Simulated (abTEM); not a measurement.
# Monolayer PtSe₂: contrast against defocus

Monolayer PtSe₂, with a = 3.748 Å in the plane. Simulated picture (abTEM, multislice) for a parallel beam of 80 keV electrons through the single layer, with a spherical aberration of 2.0 µm and a 35 mrad aperture. Underfocus counts as positive. On the right, the intensity at the marked columns in five pictures at separate settings of the focus.

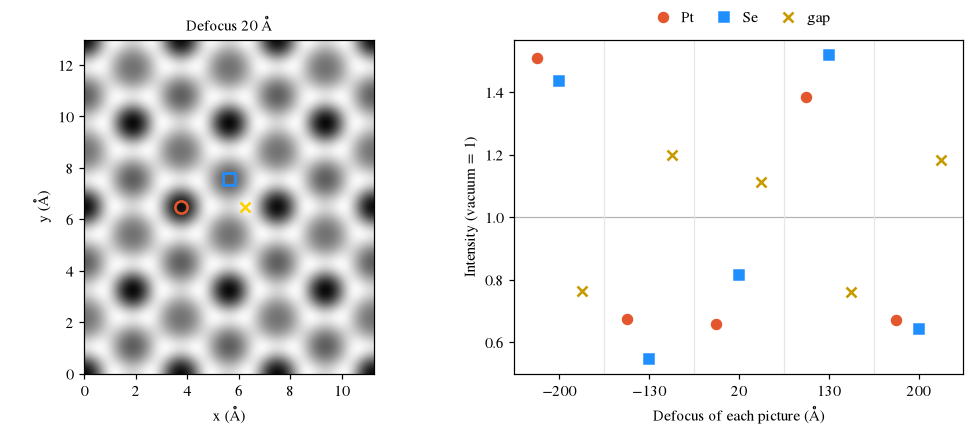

The Se column is dark at a defocus of −130 Å (0.55 of the vacuum level) and bright at 130 Å (1.52). Whether atoms look dark or bright is a matter of focus, which is why such pictures are read beside a simulation. In the picture shown, the darkest of these places is the Pt column (0.66) and the brightest the gap (1.11).

Measured cost: 12 s on 1 thread of Arm Neoverse N1, shared host (abTEM, HRTEM image, PtSe2).
